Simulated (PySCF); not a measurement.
## Excited-state calculation, with input and output: C$_{4}$NiS$_{4}$

- system: C$_{4}$NiS$_{4}$ (Ni(CS)4), SMILES [S+]#[C-]->[Ni](<-[C-]#[S+])(<-[C-]#[S+])<-[C-]#[S+]
- method: TDDFT wB97X-D/def2-SVPD, vertical, gas phase, core orbitals frozen in the response (PySCF 2.14.0)

The geometry comes from this level: PBE0-D3(BJ)/def2-SVP. It belongs to a series of runs on one base structure; here: 4 CO to CS.

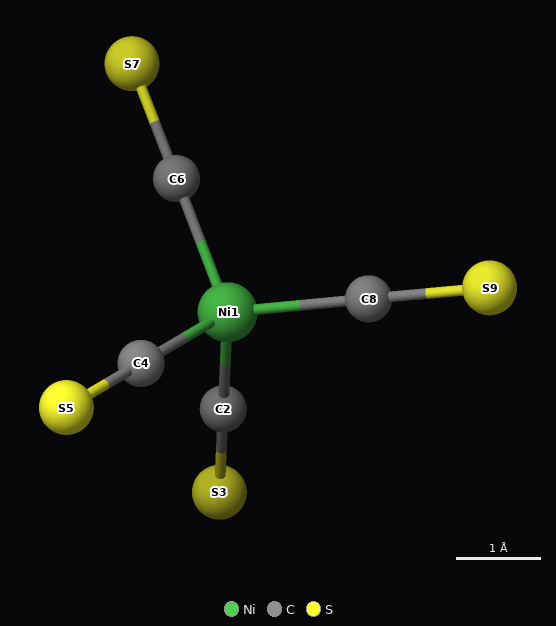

*The input geometry (ball-and-stick view, seen at a tilt; atoms are numbered from 1 in the order of the input). Sticks mark near contacts.*

**Key numbers**

| quantity | value |
| --- | --- |
| outcome | converged |
| total energy | −3252.540941 hartree |
| HOMO | −8.59 eV |
| LUMO | −0.35 eV |
| dipole moment | 0.03 D |
| mean polarisability | 191.65 a.u. |
| lowest singlet excitation | 3.29 eV |
| hardware | 1 CPU thread, shared host |
| wall time | 98 s |
| peak memory | 1.1 GiB |

**Input file**
```
{"job": {"kind": "uv", "xc": "wB97X-D", "basis": "def2-SVPD", "ip": false, "nstates": 15}, "charge": 0, "multiplicity": 1}
Ni     0.006482    -0.007556    -0.001283
C     -0.008094    -0.018610     1.790584
S     -0.014302    -0.030103     3.332418
C      1.701254    -0.017308    -0.580486
S      3.160686    -0.023563    -1.076628
C     -0.813836     1.468737    -0.600129
S     -1.512424     2.742663    -1.116021
C     -0.836751    -1.463131    -0.619234
S     -1.550266    -2.720558    -1.154872
```

The first line tells a small driver script what to run in PySCF; the rest is the geometry in Å.

Launch command:
```bash
OMP_NUM_THREADS=1 python <driver script> task.json out
```

**Log**
```
coarse grid: 53424 points
cycle   1  E = -3231.1663427973  dE =  2.132e+01  |g| = 8.387e+00  |ddm| = 8.268e+00
cycle   2  E = -3171.6105157320  dE =  5.956e+01  |g| = 1.399e+01  |ddm| = 4.087e+02
cycle   3  E = -3244.1421424384  dE = -7.253e+01  |g| = 5.952e+00  |ddm| = 3.884e+02
cycle   4  E = -3250.5496889398  dE = -6.408e+00  |g| = 2.778e+00  |ddm| = 2.835e+01
cycle   5  E = -3252.1729893919  dE = -1.623e+00  |g| = 1.305e+00  |ddm| = 3.637e+00
cycle   6  E = -3252.3426345305  dE = -1.696e-01  |g| = 1.257e+00  |ddm| = 1.762e+00
cycle   7  E = -3252.3275215957  dE =  1.511e-02  |g| = 1.307e+00  |ddm| = 7.564e-02
cycle   8  E = -3252.5235657797  dE = -1.960e-01  |g| = 3.760e-01  |ddm| = 5.631e-01
cycle   9  E = -3252.5346206776  dE = -1.105e-02  |g| = 2.122e-01  |ddm| = 2.203e-01
cycle  10  E = -3252.5397701693  dE = -5.149e-03  |g| = 5.324e-02  |ddm| = 1.331e-01
cycle  11  E = -3252.5402281612  dE = -4.580e-04  |g| = 8.614e-03  |ddm| = 5.400e-02
cycle  12  E = -3252.5402464263  dE = -1.827e-05  |g| = 4.806e-03  |ddm| = 1.530e-02
cycle  13  E = -3252.5402508878  dE = -4.462e-06  |g| = 4.282e-04  |ddm| = 7.522e-03
final grid: 104856 points
cycle  14  E = -3252.5409392305  dE = -8.731e-07  |g| = 3.675e-03  |ddm| = 1.647e-02
cycle  15  E = -3252.5408964934  dE =  4.274e-05  |g| = 1.917e-02  |ddm| = 1.301e-02
cycle  16  E = -3252.5409408494  dE = -4.436e-05  |g| = 3.734e-04  |ddm| = 1.109e-02
cycle  17  E = -3252.5409408709  dE = -2.152e-08  |g| = 1.240e-04  |ddm| = 4.818e-04
cycle  18  E = -3252.5409408749  dE = -3.985e-09  |g| = 4.930e-05  |ddm| = 2.058e-04
cycle  19  E = -3252.5409408757  dE = -8.076e-10  |g| = 1.694e-05  |ddm| = 9.285e-05
```

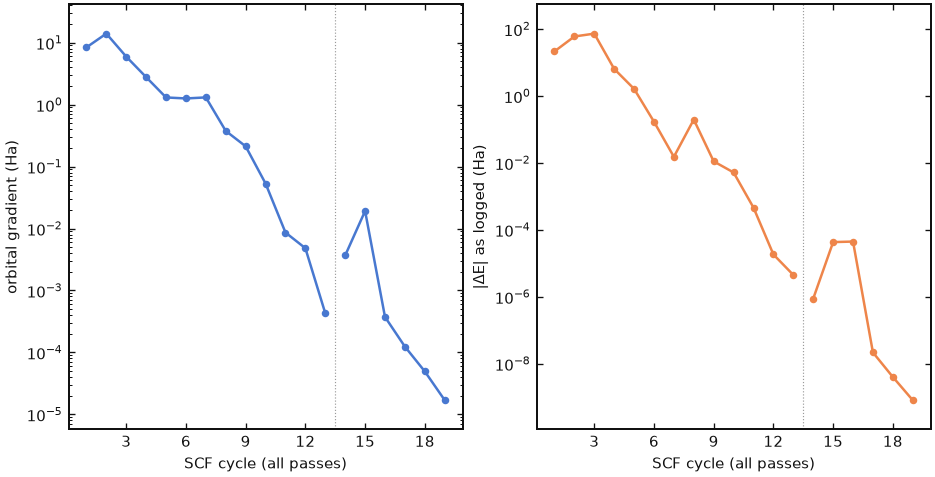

*Convergence of the self-consistent field: orbital gradient and size of the energy change against the SCF cycle. The dotted line marks the change from a coarse to the final integration grid.*

The first 13 cycles use a coarse grid, the final grid takes over at cycle 14, and the field converges after 19 cycles in all.

```
converged SCF energy = -3252.5409408757

Static polarisability (au): isotropic 191.646, principal 190.705 191.866 192.369

Singlet excitations
state   eV       nm        f      main configurations
  1   3.2876    377.1   0.00000   H-1->L 0.36, H-2->L+1 0.20, H-2->L+6 0.15
  2   3.2914    376.7   0.00000   H->L 0.29, H-2->L+1 0.23, H->L+5 0.18
  3   3.2957    376.2   0.00000   H->L+1 0.21, H->L+6 0.20, H-1->L+1 0.19
  4   3.4528    359.1   0.00008   H->L+5 0.26, H->L 0.24, H-2->L+7 0.10
  5   3.4549    358.9   0.00005   H->L+6 0.34, H->L+1 0.17, H-1->L+7 0.12
  6   3.4711    357.2   0.00001   H-2->L+6 0.26, H-1->L+5 0.22, H-2->L+1 0.20
  7   3.4864    355.6   0.00000   H-1->L+7 0.22, H-2->L+7 0.22, H-2->L+6 0.16
  8   3.4867    355.6   0.00000   H-1->L+7 0.28, H-2->L+7 0.17, H-2->L+5 0.12
  9   3.6442    340.2   0.00177   H-1->L 0.25, H->L 0.22, H-2->L+1 0.17
 10   3.6448    340.2   0.00188   H->L+1 0.37, H-1->L+1 0.15, H-2->L 0.13
 11   3.6559    339.1   0.00171   H-2->L 0.36, H-1->L+1 0.27, H->L+7 0.20
 12   3.7802    328.0   0.00010   H-2->L+4 0.23, H->L+2 0.19, H->L+3 0.15
 13   3.7918    327.0   0.02735   H->L+7 0.20, H-2->L+2 0.18, H-1->L+4 0.13
 14   3.7940    326.8   0.02630   H-1->L+6 0.24, H->L+4 0.13, H-2->L 0.08
 15   3.7956    326.7   0.02628   H->L+5 0.19, H-2->L+7 0.12, H-1->L+5 0.11

Triplet excitations (Tamm-Dancoff, eV): 2.7484 3.0454 3.0460 3.0471
```

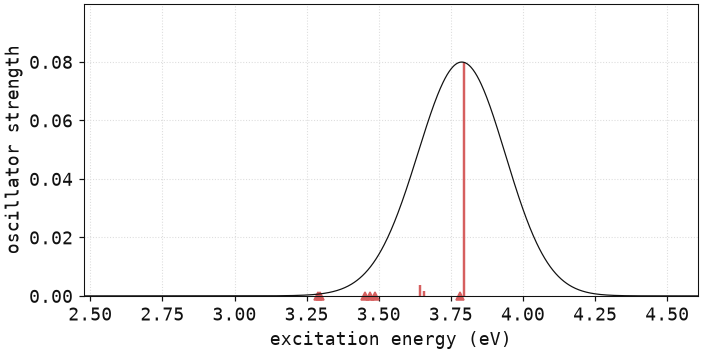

*Computed excitations as sticks (degenerate states added up, dark ones marked on the axis), with a Gaussian envelope of 0.35 eV full width at half maximum, scaled to the tallest.*

Of the 15 states the lowest lies at 3.29 eV (f = 0.000); the strongest line is at 3.79 eV, or 327 nm (f = 0.080, summed over 3 states that lie within 0.004 eV).

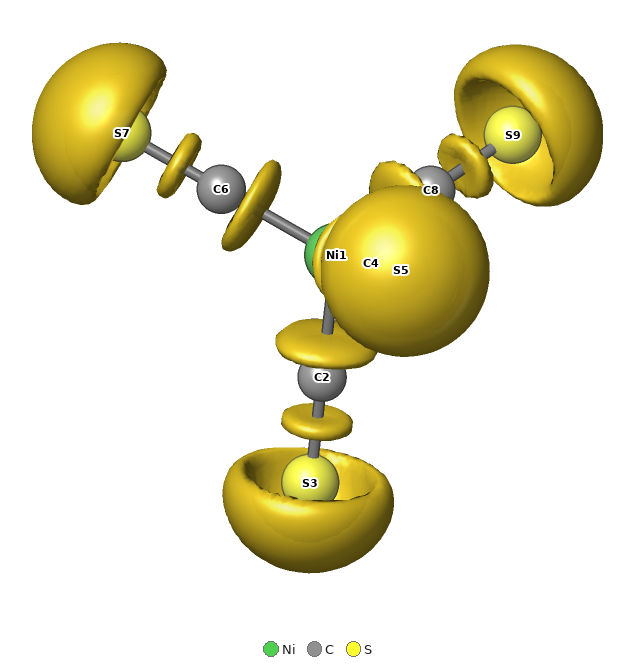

*Isosurface of the ELF at 0.85 (yellow), seen at a tilt. Core shells and regions of very low density are left out.*

Along the contacts the grid gives the following. C–S (1.54 Å): the ELF peaks at about 0.90 between the atoms (a shared electron pair). C–Ni (1.79 Å): the ELF peaks at about 0.90 in the valence shell of C, 0.6 Å from its nucleus, and is about 0.25 at the midpoint.

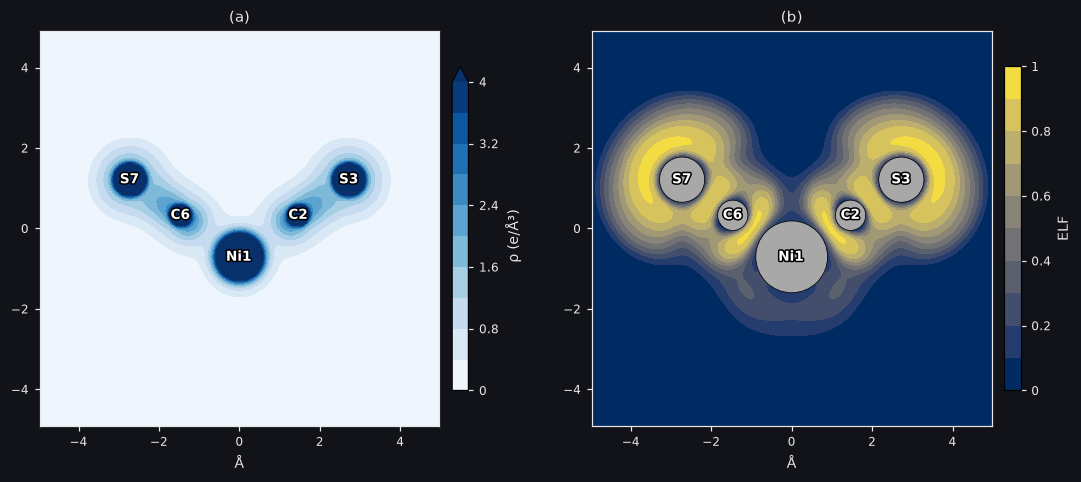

*(a) electron density; (b) ELF on the plane of atoms C2, Ni1 and C6. Grey discs, where drawn, cover atomic cores.*

Atoms in the plane: Ni, C and S.

Hardware: one thread of Arm Neoverse V2. The machine was shared with other jobs.
